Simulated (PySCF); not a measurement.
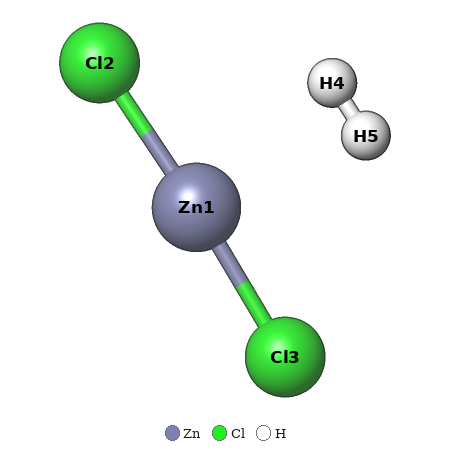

The atoms are numbered. Computed geometry: PBE0-D4/def2-TZVP optimisation. No frequency run is at hand to confirm it as a minimum.

How are the neighbours of atom 1 arranged?

Answer. Zn1 has 2 neighbours (Cl2 at 2.09, Cl3 at 2.09 Å); the arrangement is linear.

Cost: the PBE0-D4/def2-TZVP run behind this (5 atoms in its input) needed 2.6 min on 4 threads of Arm Neoverse V1. The host was shared, so the time is rough.
